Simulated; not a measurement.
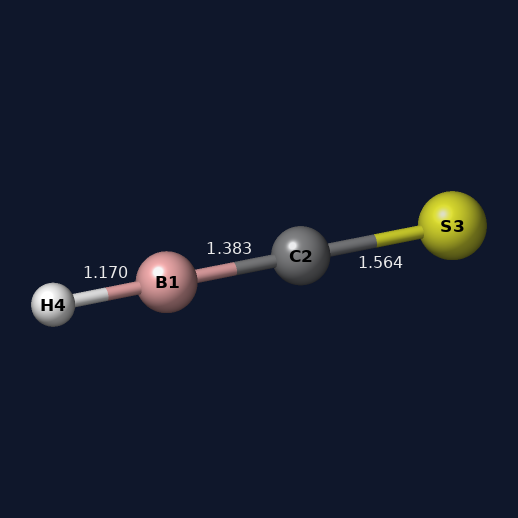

The numbers beside the sticks are distances in Å. Sticks don't show bond order. Computed geometry: PBE0-D4/def2-TZVP optimisation. No frequency run is at hand to confirm it as a minimum.

Assign a bond order to each marked bond.

B1–C2 double; B1–H4 single; C2–S3 double.

Write the SMILES.

B=C=S

Time and hardware: the PBE0-D4/def2-TZVP relaxation behind this (4 atoms in its input) took 63 s of wall time on 2 threads of Arm Neoverse V2. The host was shared with other jobs. The program was a development build.
